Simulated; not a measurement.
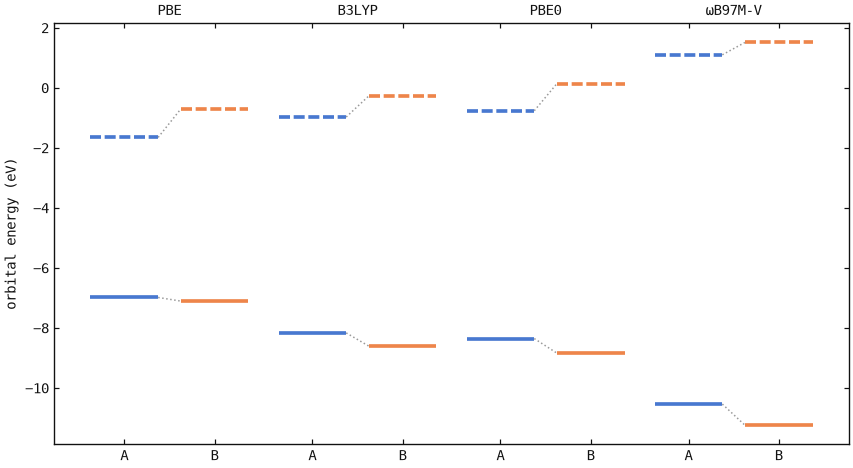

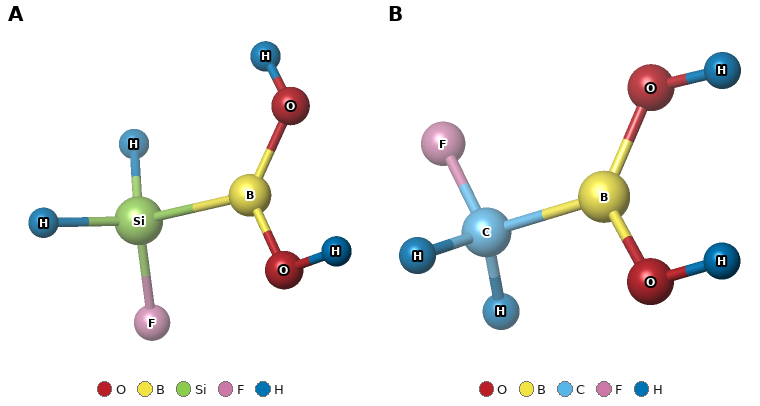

One change: A, BSiH₄O₂F (SMILES OB(O)[SiH2]F), becomes B, CH₄BFO₂ (SMILES OB(O)CF). SiH₂F (bound through Si) on B is replaced by CH₂F (bound through C). HOMO (solid) and LUMO (dashed) computed in def2-TZVPP at PBE0-D4/def2-TZVP geometries, both minima by their frequencies, gas phase. Empty levels above zero depend strongly on the basis.

> What does the change do to HOMO and LUMO?

PBE: the HOMO falls by 0.12 eV, the LUMO rises by 0.94 eV, and the separation goes from 5.33 to 6.40 eV. B3LYP: the HOMO falls by 0.44 eV, the LUMO rises by 0.70 eV, and the separation goes from 7.19 to 8.33 eV. PBE0: the HOMO falls by 0.48 eV, the LUMO rises by 0.90 eV, and the separation goes from 7.59 to 8.98 eV. ωB97M-V: the HOMO falls by 0.70 eV, the LUMO rises by 0.41 eV, and the separation goes from 11.64 to 12.75 eV.

> Do the functionals agree on the effect?

They agree on the direction for both levels; the HOMO shift lies between −0.70 and −0.12 eV and the LUMO shift between 0.41 and 0.94 eV, while the separations themselves differ by up to 6.4 eV between functionals.

Known limits of this run: one conformer of each flexible molecule.
